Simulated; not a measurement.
## LaH3 (model cell, started as ReO3 type), mode at Γ of 254.3i cm⁻¹, pattern of space group no. 38: energy from the parent against largest atomic shift, fitted and tested on a withheld row

System: LaH3 (model cell, started as ReO3 type), mode at Γ of 254.3i cm⁻¹, pattern of space group no. 38, 1 La and 3 H in the cell. Cell as run: a = 4.631, b = 4.631, c = 4.631 Å, angles 90.0, 90.0, 90.0°, 4 atoms. From the study “What LaH3 (model cell, started as ReO3 type) distorts into”.

Method: DFT PBE, scalar-relativistic, plane waves, PAW. Settings shared by all rows: cutoff 420 eV. Each path keeps the symmetry of its pattern, so a lower phase may lie along a pattern not tried. Spin-orbit coupling is left out, which can matter for the heavy elements here. The starting cell was built on a prototype and not taken from a measurement, so the phase need not exist.

Computed values, one withheld:

```csv
largest atomic shift (Å),energy from the parent (meV/atom)
0,0.000
0.04,-0.095
0.08,-0.374
0.14,?
0.22,-2.371
0.32,-3.860
0.45,-3.833
0.6,2.244
```

Q: Fit the rows given and predict the energy from the parent at largest atomic shift = 0.14 Å.

**Law.** Measured from the parent, where it is zero, the energy is expanded in even powers of the amplitude, as for a mode whose two signs are alike. In symbols, E = c2 u² + c4 u⁴ + c6 u⁶, with energy from the parent in meV/atom.

**Fit.** Least squares on 6 rows gives c2 = -59.3313, c4 = 222.001 and c6 = -110.773.

```csv
largest atomic shift (Å),computed,fit,computed − fit
0.04,-0.095,-0.0944,-0.0006
0.08,-0.374,-0.3707,-0.0033
0.22,-2.371,-2.3641,-0.0069
0.32,-3.860,-3.8666,0.0066
0.45,-3.833,-3.8310,-0.0020
0.6,2.244,2.2438,0.0002
```

The quadratic term is negative, so the parent is unstable along this mode; the fit's minimum lies at u = 0.388 Å, 4.28 meV/atom down.

**Prediction.** At largest atomic shift = 0.14 Å the law predicts -1.0784 meV/atom. The computed value is -1.086 meV/atom, 0.0076 below the prediction (0.7 % of it). The row lies between fitted rows, so this is an interpolation. The miss is 1.8 times the rms residual of the fit, 0.0042.

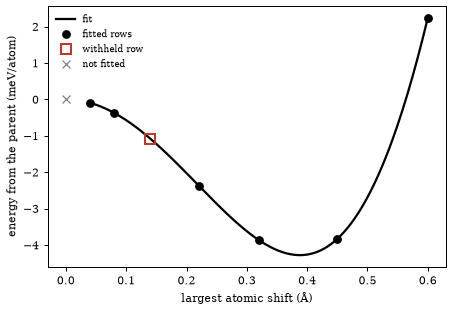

The rows, the fitted law and the withheld row.

Wall times in the study that this comes from, which may hold more runs than are used here (PBE, LaH3, 4 atoms, cutoff 420 eV), all on 4 threads of Arm Neoverse V2, shared host:

| run | k-mesh | q-mesh | runs | wall time |
| --- | --- | --- | --- | --- |
| SCF | 4×4×4 | – | 1 | 0.36 s |
| cell relaxation | 6×6×6 | – | 3 | 2.7 to 4.3 s each |
| SCF | 6×6×6 | – | 1 | 0.5 s |
| cell relaxation | 8×8×8 | – | 3 | 1.4 to 34 s each |
| DFPT phonons and Raman tensors | 8×8×8 | – | 1 | 61 s |
| DFPT phonons | 8×8×8 | 4×4×4 | 1 | 3.6 min |
| SCF | 8×8×8 | – | 24 | 0.65 to 6.9 s each |
| DFPT phonons and Raman tensors | 6×6×6 | – | 2 | 45 to 52 s each |

[Logs are printed without paths, hosts, clocks, repeated set-up lines and the standing remarks that a program may print on its own settings, such as how far it seeks lower states.]

[Hosts, paths, dates, database ids (printed as entryN), source tags and the programs' standing remarks are cut or masked in the printed files.]
